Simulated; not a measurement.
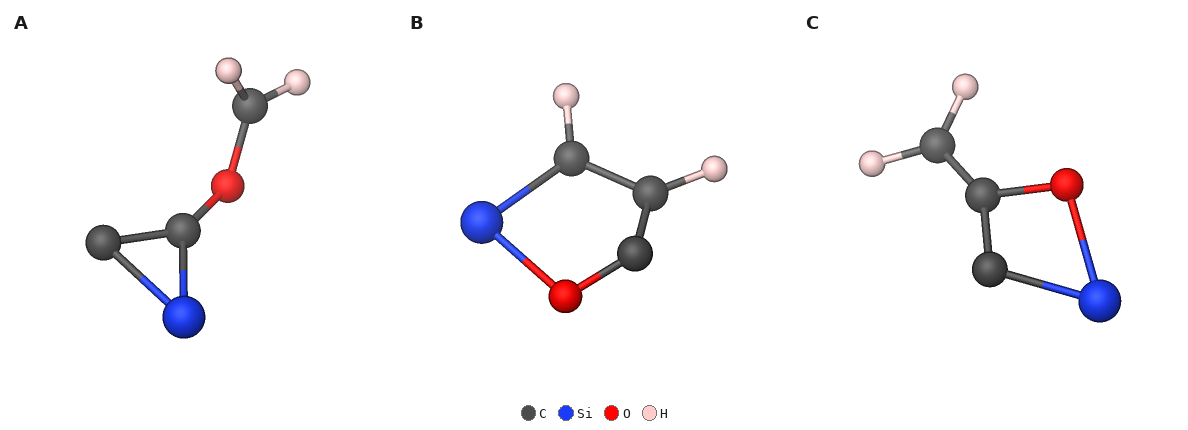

3 stationary structures of one formula. Geometries: PBE-D4/def2-SVP. Electronic energies: PBE-D4/def2-SVP, without zero-point energy. No frequency run is at hand to confirm each as a minimum. Each is one conformer, not always the lowest.

**Which structure is the most stable?**

B is lowest; C lies 1.359 eV above it (C1), A lies 2.556 eV above it (C1).

Timing: 3 timed runs behind this (inputs of 7 atoms) took 16 to 40 s of wall time each, on 2 threads of Arm Neoverse V2. The hosts were shared, and the program was a development build.
